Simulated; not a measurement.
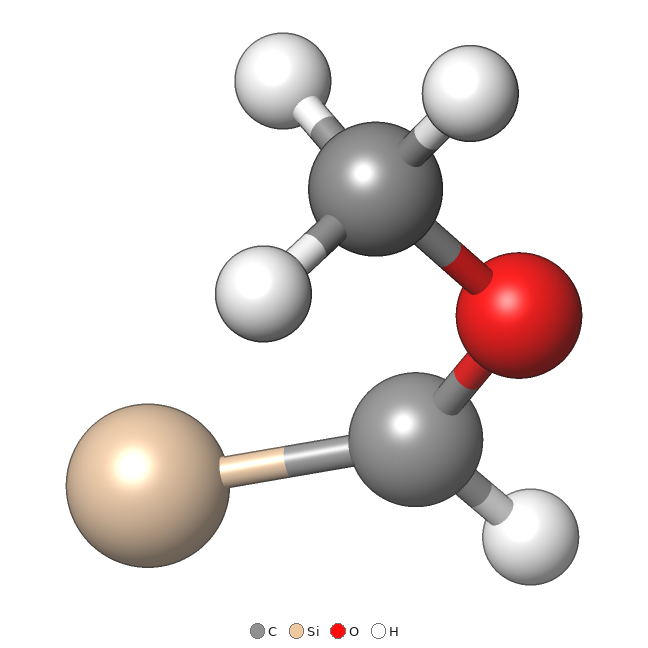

The geometry was computed by an optimisation with PBE0-D4/def2-TZVP. No frequency run is at hand to confirm it as a minimum. Properties computed with RKS PBE0-D4/def2-TZVPP.

Predict the main results.

The species is C2H4OSi.
- HOMO energy (Kohn–Sham orbital): −5.69 eV
- LUMO energy (Kohn–Sham orbital): −2.72 eV
- HOMO–LUMO gap: 2.97 eV
- dispersion correction: −13.1 kJ/mol

Time and hardware: the PBE0-D4/def2-TZVPP run behind this (8 atoms in its input) took 3.1 s (wall time) on 2 threads of Arm Neoverse V2. The host was shared, so the time is rough. The program was a development build.
